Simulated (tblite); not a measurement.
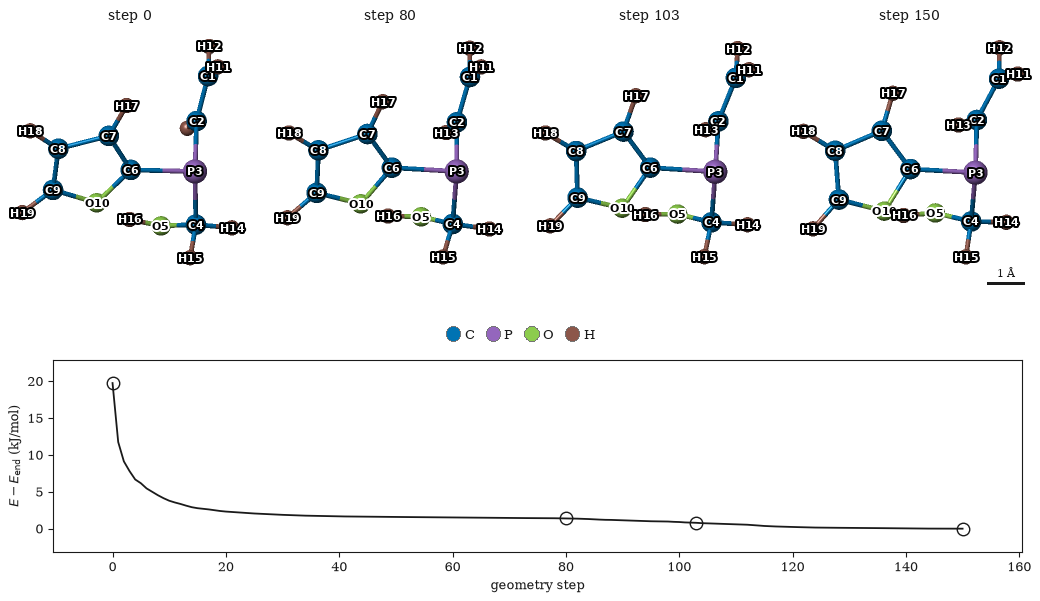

Frames of a relaxation of C₇H₉O₂P, marked on the history of the run. Style: ball-and-stick. Shown at a tilt.

The calculation used GFN2-xTB geometry optimisation, gas phase in tblite. 

> What happens along the run?

The energy falls by 19.7 kJ/mol in 150 geometry steps. The largest move after the best rigid fit is that of H17, 0.98 Å. Largest moves by element: H 0.98 Å, O 0.57 Å, C 0.49 Å, P 0.09 Å. Some distances before and after: P3–C4 1.839 → 1.885 Å, C4–O5 1.442 → 1.399 Å, C2–P3 1.857 → 1.825 Å, C2–H13 1.107 → 1.084 Å. Bond angles that change, for instance: P3–C6–O10 124.2° → 118.4°, P3–C6–C7 125.9° → 131.4°, O5–C4–H15 106.7° → 111.8°. Among other motions, torsion angles change about P3–C6 by about 30°. From step 0 to 80: O5 moves most (0.25 Å), energy −18.4 kJ/mol. From step 80 to 103: H17 moves most (0.44 Å), energy −0.59 kJ/mol. From step 103 to 150: H17 moves most (0.38 Å), energy −0.80 kJ/mol.

```csv
step,"E − E(0), kJ/mol"
0,0.00
1,-8.00
2,-10.62
3,-11.94
4,-13.08
5,-13.58
6,-14.28
7,-14.75
8,-15.21
9,-15.61
10,-15.96
17,-17.14
25,-17.69
32,-17.93
39,-18.07
47,-18.14
54,-18.18
62,-18.24
69,-18.29
76,-18.32
84,-18.44
91,-18.64
98,-18.78
106,-19.05
113,-19.26
121,-19.54
128,-19.63
135,-19.67
143,-19.73
150,-19.75
```
